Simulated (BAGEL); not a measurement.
# KLi (Lithium Potassium): HF/STO-3G (density fitting with qzvpp-jkfit)

What is the vertical singlet–triplet gap of KLi (Lithium Potassium) at HF/STO-3G (density fitting with qzvpp-jkfit)? 

The results are computed with BAGEL 1.2.2.

16 further runs of the same task are left out: 16 set aside as unsound or not needed. Runs told in other sessions of the task aren't counted.

### Step 1. Starting point

KLi: 2 atoms, total charge 0, spin state singlet. As SMILES, `[Li][K]`. Geometry: the measured bond length.

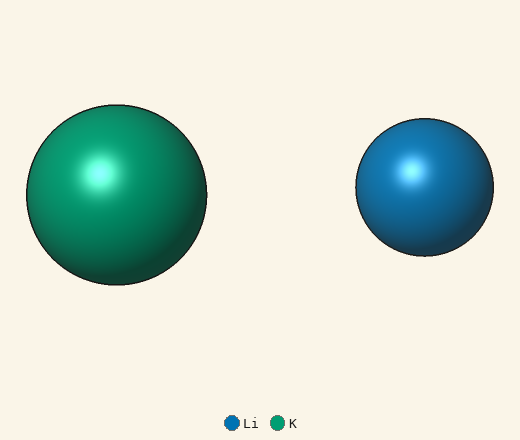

Viewed from a chosen angle; lithium blue, potassium teal.

### Step 2. A single-point energy at HF/STO-3G (density fitting with qzvpp-jkfit)

input.json

```json
{ "bagel" : [

{
  "title" : "molecule",
  "basis" : "sto-3g",
  "df_basis" : "qzvpp-jkfit",
  "angstrom" : true,
  "geometry" : [
    { "atom" : "Li", "xyz" : [    0.000000,    0.000000,    0.000000 ] },
    { "atom" : "K", "xyz" : [    0.000000,    0.000000,    3.270000 ] }
  ]
},
{ "title" : "hf" },
{ "title" : "print", "file" : "orbitals.molden", "orbitals" : true }

]}
```

Launch:

```sh
$ BAGEL_NUM_THREADS=1 BAGEL input.json > input.out
```

The log of the run:

```text
* using 1 threads per process

  ===============================================================
  ===============================================================

  *** Geometry ***

  { "atom" : "Li", "xyz" : [      0.000000,      0.000000,      0.000000 ] },
  { "atom" : "K", "xyz" : [      0.000000,      0.000000,      6.179404 ] },

  Number of auxiliary basis functions:      211

  Since a DF basis is specified, we compute 2- and 3-index integrals:
    o Being stored without compression. Storage requirement is 0.001 GB

  Number of basis functions:       18
  Number of electrons      :       22

    * METHOD: MOLECULE                             0.05

  *** RHF ***

  === Nuclear Repulsion ===
     9.2241899108

      * DIIS with orbital gradients will be used.

  === RHF iteration (sto-3g) ===
      0       -600.41809016          0.00532472           0.00
      1       -600.42390681          0.00133662           0.00
      2       -600.42426264          0.00043012           0.00
      3       -600.42432448          0.00004591           0.00
      4       -600.42432518          0.00000515           0.00
      5       -600.42432519          0.00000063           0.00
      6       -600.42432519          0.00000003           0.00
      7       -600.42432519          0.00000000           0.00
    * SCF iteration converged.

    * Permanent dipole moment:
           (   -0.000000,    -0.000000,    -2.471569) a.u.

    * METHOD: HF                                   0.07

    * METHOD: PRINT                                0.00

  ===============================================================
```

It took 0.26 s on 1 thread of Arm Neoverse N1, shared host.

### Step 3. The triplet

input.json

```json
{ "bagel": [

{
  "title": "molecule",
  "basis": "sto-3g",
  "df_basis": "qzvpp-jkfit",
  "angstrom": true,
  "geometry": [
    { "atom": "Li", "xyz": [    0.000000,    0.000000,    0.000000 ] },
    { "atom": "K", "xyz": [    0.000000,    0.000000,    3.270000 ] }
  ]
},
{
  "title": "uhf",
  "nopen": 2
},
{
  "title": "print",
  "file": "orbitals.molden",
  "orbitals": true
}

]}
```

Launch:

```sh
$ BAGEL_NUM_THREADS=1 BAGEL input.json > input.out
```

The log of the run:

```text
* using 1 threads per process

  ===============================================================
  ===============================================================

  *** Geometry ***

  { "atom" : "Li", "xyz" : [      0.000000,      0.000000,      0.000000 ] },
  { "atom" : "K", "xyz" : [      0.000000,      0.000000,      6.179404 ] },

  Number of auxiliary basis functions:      211

  Since a DF basis is specified, we compute 2- and 3-index integrals:
    o Being stored without compression. Storage requirement is 0.001 GB

  Number of basis functions:       18
  Number of electrons      :       22

    * METHOD: MOLECULE                             0.05

  *** Open-shell HF ***

  === Nuclear Repulsion ===
     9.2241899108

      * DIIS with orbital gradients will be used.

  === UHF iteration (sto-3g) ===
      0       -600.40423005          0.00567168           0.00
      1       -600.40668128          0.00187273           0.00
      2       -600.40750615          0.00116679           0.00
      3       -600.40810915          0.00030883           0.00
      4       -600.40816744          0.00007832           0.00
      5       -600.40817156          0.00001468           0.00
      6       -600.40817168          0.00000054           0.00
      7       -600.40817168          0.00000011           0.00
      8       -600.40817168          0.00000002           0.00
      9       -600.40817168          0.00000001           0.00
    * SCF iteration converged.

    * S^2 (UHF) is 2.0005

    * Permanent dipole moment:
           (   -0.000000,    -0.000000,    -3.126330) a.u.

    * METHOD: UHF                                  0.09

    * METHOD: PRINT                                0.00

  ===============================================================
```

It took 0.28 s on 1 thread of Arm Neoverse N1, shared host.

### Step 4. What came out

Level: HF/STO-3G (density fitting with qzvpp-jkfit).

```
                                        quantity          value
                           singlet: total energy  -600.42433 Eh
                          singlet: dipole moment         6.28 D
                            singlet: HOMO energy       -2.54 eV
                            singlet: LUMO energy        3.64 eV
                          singlet: HOMO–LUMO gap        6.17 eV
                           triplet: total energy  -600.40817 Eh
                          triplet: dipole moment         7.95 D
                                   triplet: ⟨S²⟩          2.001
vertical energy of the triplet above the singlet       0.440 eV
```

**Reading.** At this shape the triplet lies 0.44 eV (42.4 kJ/mol) above the singlet. In a minimal basis such a difference can be off by several eV, whatever the method.
